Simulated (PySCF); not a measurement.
Excited-state calculation of C3H11PSSi2

The run: excited-state calculation of C3H11PSSi2. Method and program: TDDFT B3LYP/def2-SVPD, vertical, gas phase, core orbitals frozen in the response (PySCF 2.14.0).

The geometry comes from this level: GFN2-xTB. It belongs to a series of runs on one base structure; here: H on Si replaced by vinyl.

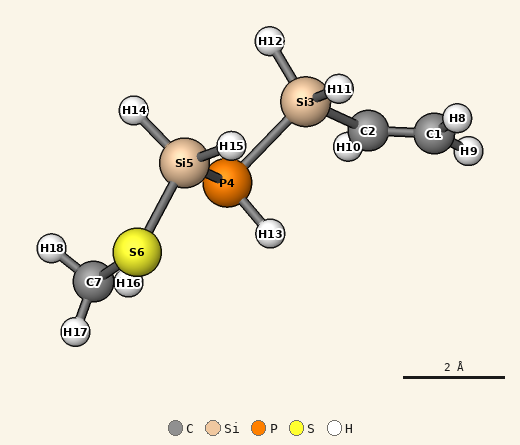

Figure 1. The input geometry (ball-and-stick view, seen at a tilt; atoms are numbered from 1 in the order of the input).

Input file
```
{"job": {"kind": "uv", "xc": "B3LYP", "basis": "def2-SVPD", "nstates": 8, "ntriplets": 3}, "charge": 0, "multiplicity": 1}
C     -3.915743     0.710452     0.853193
C     -3.069401     0.260367    -0.059745
Si    -1.629939    -0.901153     0.284976
P      0.166046     0.068266    -0.638368
Si     1.792224    -0.923322     0.521393
S      3.560378     0.288161     0.480737
C      3.577937     0.803043    -1.265619
H     -3.842016     0.416082     1.887505
H     -4.721072     1.388643     0.614376
H     -3.189264     0.592294    -1.085298
H     -1.488419    -1.147457     1.724795
H     -1.783725    -2.177111    -0.420971
H      0.127956     1.216221     0.129190
H      2.061432    -2.192563    -0.154127
H      1.579068    -1.120350     1.949477
H      2.599702     1.192690    -1.536541
H      4.330248     1.578727    -1.359607
H      3.835829    -0.046672    -1.890315
```

The first line tells a small driver script what to run in PySCF; the rest is the geometry in Å.

Run on 1 CPU thread, shared host.

Launch command:
```bash
OMP_NUM_THREADS=1 python <driver script> task.json out
```

The program's output
```
coarse grid: 16576 points
cycle   1  E = -1438.8564669241  dE =  3.228e-01  |g| = 3.926e-01  |ddm| = 5.598e+00
cycle   2  E = -1438.8399295004  dE =  1.654e-02  |g| = 4.572e-01  |ddm| = 1.348e+00
cycle   3  E = -1438.9011389068  dE = -6.121e-02  |g| = 5.758e-02  |ddm| = 7.234e-01
cycle   4  E = -1438.9020787099  dE = -9.398e-04  |g| = 2.862e-02  |ddm| = 1.482e-01
cycle   5  E = -1438.9023036041  dE = -2.249e-04  |g| = 1.100e-02  |ddm| = 5.480e-02
cycle   6  E = -1438.9023370110  dE = -3.341e-05  |g| = 2.359e-03  |ddm| = 1.668e-02
cycle   7  E = -1438.9023386239  dE = -1.613e-06  |g| = 6.649e-04  |ddm| = 4.382e-03
final grid: 140240 points
cycle   8  E = -1439.0714544279  dE = -2.809e-05  |g| = 4.152e-03  |ddm| = 8.449e-02
cycle   9  E = -1439.0714521832  dE =  2.245e-06  |g| = 5.072e-03  |ddm| = 1.297e-02
cycle  10  E = -1439.0714593069  dE = -7.124e-06  |g| = 4.974e-04  |ddm| = 6.523e-03
cycle  11  E = -1439.0714593755  dE = -6.869e-08  |g| = 1.774e-04  |ddm| = 9.545e-04
cycle  12  E = -1439.0714593831  dE = -7.515e-09  |g| = 7.428e-05  |ddm| = 3.704e-04
cycle  13  E = -1439.0714593847  dE = -1.607e-09  |g| = 1.910e-05  |ddm| = 1.387e-04
cycle  14  E = -1439.0714593848  dE = -9.459e-11  |g| = 5.478e-06  |ddm| = 3.745e-05
```

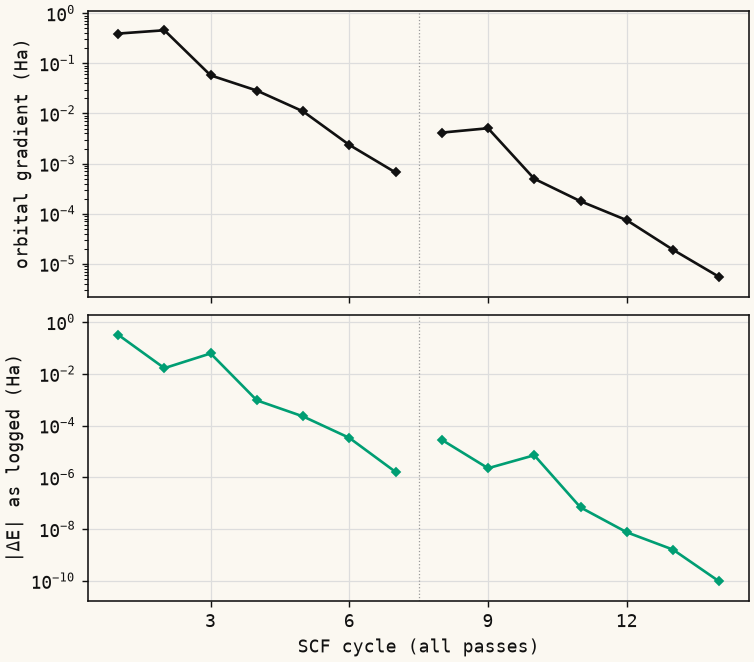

Figure 2. Convergence of the self-consistent field: orbital gradient and size of the energy change against the SCF cycle. The dotted line marks the change from a coarse to the final integration grid. The first 7 cycles use a coarse grid, the final grid takes over at cycle 8, and the field converges after 14 cycles in all.

```
converged SCF energy = -1439.0714593848

Static polarisability (au): isotropic 145.953, principal 115.181 127.488 195.190

Singlet excitations
state   eV       nm        f      main configurations
  1   4.8160    257.4   0.02070   H->L 0.75, H->L+1 0.20
  2   5.2476    236.3   0.00187   H->L+1 0.76, H->L 0.19
  3   5.4036    229.4   0.03255   H-1->L 0.74, H->L+2 0.08
  4   5.5021    225.3   0.00292   H->L+2 0.76
  5   5.7524    215.5   0.01256   H->L+3 0.59, H->L+4 0.22
  6   5.8213    213.0   0.00359   H-1->L+1 0.78, H->L+3 0.09
  7   5.8514    211.9   0.00571   H->L+4 0.73, H->L+3 0.16
  8   6.1835    200.5   0.07387   H-2->L 0.45, H-1->L+2 0.20, H-3->L 0.10

Triplet excitations (Tamm-Dancoff, eV): 4.3314 4.6100 5.0728
```

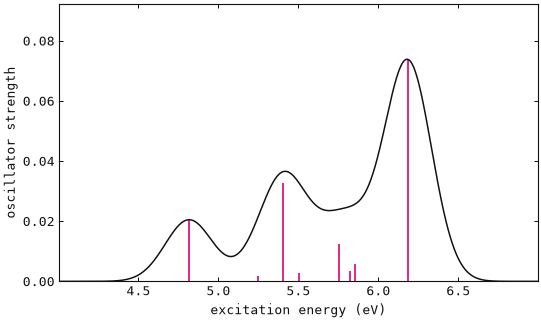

Figure 3. Computed excitations as sticks (degenerate states added up, dark ones marked on the axis), with a Gaussian envelope of 0.35 eV full width at half maximum, scaled to the tallest. Of the 8 states the lowest lies at 4.82 eV (f = 0.021); the strongest line is at 6.18 eV, or 201 nm (f = 0.074).

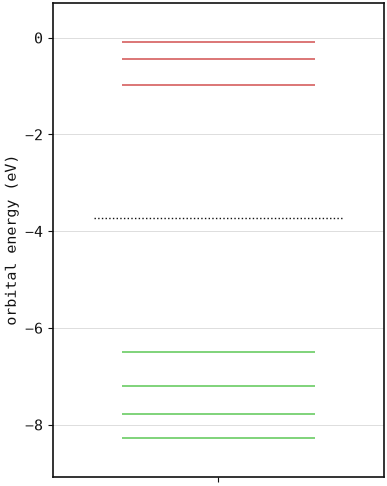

Figure 4. Orbital energies near the frontier; the dotted line parts filled from empty levels, and levels within 0.02 eV of each other stand side by side. Highest filled −6.51 eV, lowest empty −0.97 eV, 5.54 eV apart.

Key numbers

```csv
quantity,value
outcome,converged
total energy,−1439.071459 hartree
HOMO,−6.51 eV
LUMO,−0.97 eV
dipole moment,1.80 D
mean polarisability,145.95 a.u.
lowest singlet excitation,4.82 eV
wall time,98 s
peak memory,0.94 GiB
```

Hardware: one thread of Arm Neoverse N1. The machine was shared with other jobs.
